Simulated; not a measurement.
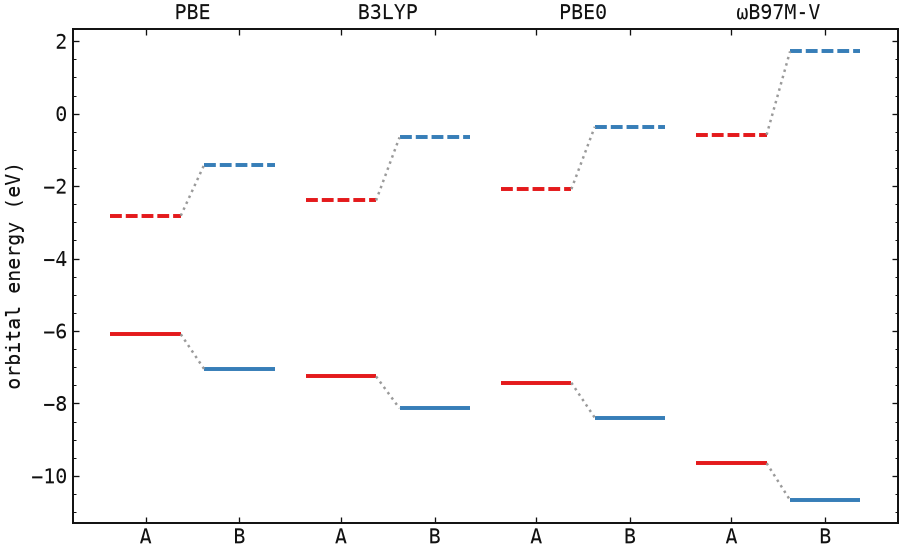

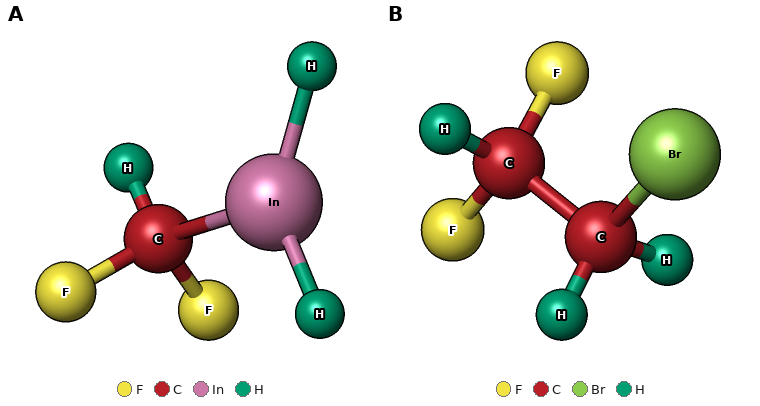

One change: A, CH₃F₂In (SMILES F[CH](F)[InH2]), becomes B, C₂H₃BrF₂ (SMILES FC(F)CBr). InH₂ on C is replaced by CH₂Br (bound through C). HOMO (solid) and LUMO (dashed) computed in def2-TZVPP at PBE0-D4/def2-TZVP geometries, both minima by their frequencies, gas phase. Empty levels above zero depend strongly on the basis.

### What does the change do to HOMO and LUMO?

PBE: the HOMO falls by 0.96 eV, the LUMO rises by 1.41 eV, and the separation goes from 3.27 to 5.65 eV. B3LYP: the HOMO falls by 0.88 eV, the LUMO rises by 1.74 eV, and the separation goes from 4.86 to 7.48 eV. PBE0: the HOMO falls by 0.97 eV, the LUMO rises by 1.72 eV, and the separation goes from 5.35 to 8.03 eV. ωB97M-V: the HOMO falls by 1.02 eV, the LUMO rises by 2.30 eV, and the separation goes from 9.07 to 12.39 eV.

### Do the functionals agree on the effect?

They agree on the direction for both levels; the HOMO shift lies between −1.02 and −0.88 eV and the LUMO shift between 1.41 and 2.30 eV, while the separations themselves differ by up to 6.7 eV between functionals.

Caveats: core potentials past krypton; spin-orbit coupling is left out, and with In it can shift these values; one conformer of each flexible molecule.
